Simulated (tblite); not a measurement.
# Frequency calculation of C₃H₉BrSi (charge +1)

- system: C₃H₉BrSi, charge +1, multiplicity 2, SMILES C[Si+](C)C.[Br]
- method: GFN2-xTB harmonic vibrations, gas phase (tblite 0.8.0)

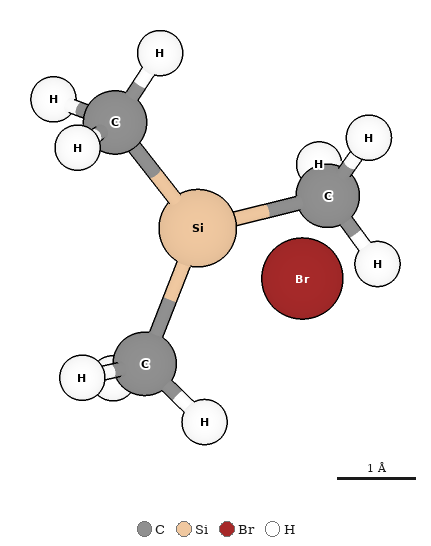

*The structure (ball-and-stick view, seen at a tilt).*

The input:
```
{"job": {"kind": "ir", "xc": "GFN2-xTB", "basis": "xTB"}, "charge": 1, "multiplicity": 2}
C     -0.495284     1.718486    -0.630408
Si    -0.047908    -0.049699    -0.166710
C      1.683368    -0.696639    -0.521333
C     -1.370926    -1.212190     0.496155
Br     0.810262     0.853735     2.846283
H     -1.001392     1.755289    -1.594567
H     -1.167175     2.169279     0.099671
H      0.387238     2.354026    -0.705241
H      1.880377    -1.637708    -0.007783
H      1.826967    -0.874376    -1.586655
H      2.448872     0.014713    -0.212173
H     -1.803566    -1.810903    -0.304809
H     -2.188566    -0.668449     0.969441
H     -0.965438    -1.907286     1.231236
```

The first line tells a small driver script what to run in tblite; the rest is the geometry in Å.

Command:
```bash
OMP_NUM_THREADS=1 python <driver script> task.json out
```

Log:
```
mode    cm-1     km/mol
  1     -18.2      0.94
  2      30.0      0.23
  3      40.5      0.47
  4      48.9      4.26
  5      50.6      1.26
  6      51.8      2.73
  7     156.3      7.92
  8     157.0      8.05
  9     197.7      5.59
 10     644.3      0.00
 11     760.0      0.12
 12     760.7      0.09
 13     782.1      0.07
 14     793.4      0.10
 15     795.0      0.05
 16     855.9    240.69
 17     878.8    183.10
 18     879.2    185.91
 19    1344.1     82.85
 20    1344.9     82.30
 21    1356.4      0.41
 22    1399.0      2.43
 23    1399.5      2.31
 24    1400.2      3.47
 25    1406.4     19.05
 26    1406.9     21.82
 27    1409.2     17.46
 28    3005.2     19.39
 29    3005.8     20.53
 30    3009.5      3.32
 31    3010.7      0.62
 32    3011.4      1.29
 33    3012.8      0.85
 34    3019.2     17.13
 35    3019.9     15.41
 36    3020.1     18.85
ZPE 284.004  H(298)-E 314.346  G(298)-E 184.390 kJ/mol  S 435.87 J/(mol K)
```

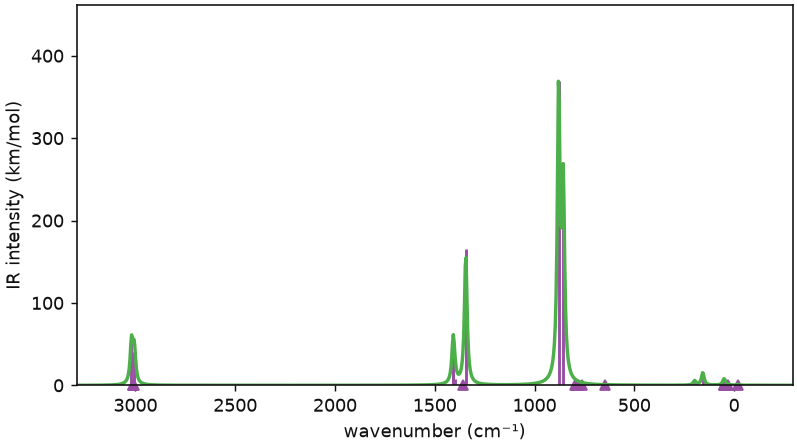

*Harmonic infrared spectrum, unscaled: sticks (degenerate modes added up, dark ones marked on the axis) with a Lorentzian envelope of 16 cm⁻¹ full width, scaled to the tallest stick; imaginary modes are drawn at negative wavenumbers.*

36 modes from 18i to 3020 cm⁻¹, 1 imaginary beyond 8i (18i cm⁻¹): not a clean minimum; so soft a mode can be a shallow saddle, an incomplete relaxation or noise of the force constants. The strongest line is at 879 cm⁻¹ (369 km/mol).

Results in brief:

- outcome: converged
- total energy: −445.0804 eV
- zero-point energy: 67.8780 kcal/mol
- hardware: 1 CPU thread, shared host
- peak memory: 0.3 GiB

Timing: the GFN2-xTB harmonic vibrations run behind this (14 atoms in its input) took 0.4 s (wall time) on one thread of Arm Neoverse V2. The machine was shared with other jobs.
